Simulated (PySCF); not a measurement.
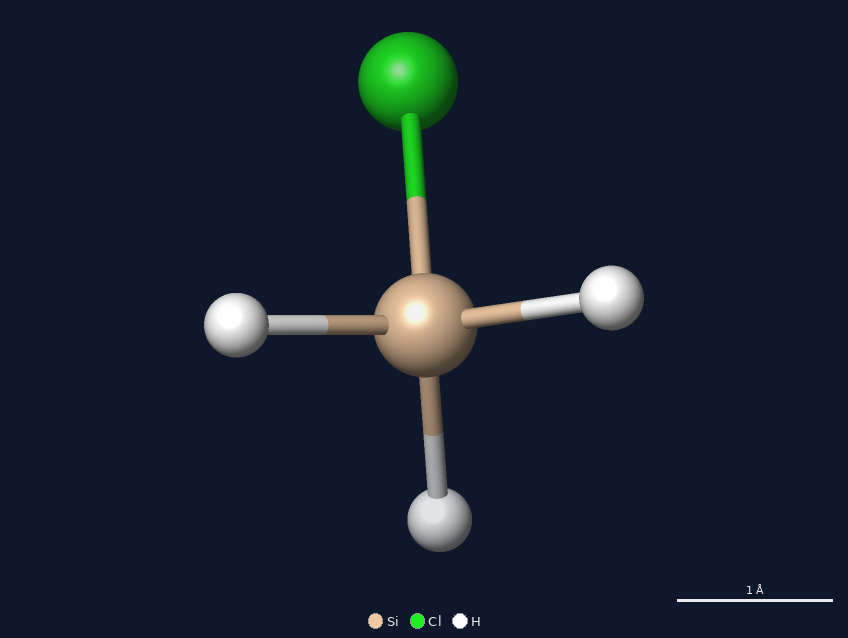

Figure made from data computed with PySCF.

A ball-and-stick model of a molecule.

Identify the structure.

Formula ClH₃Si. This geometry has C3v symmetry. Coordination: 1 Si tetrahedral.

The PBE0-D4/def2-TZVP relaxation behind this (5 atoms in its input) took 9.8 s (wall time) on 4 threads of Arm Neoverse V2. The host was shared, so the time is rough.
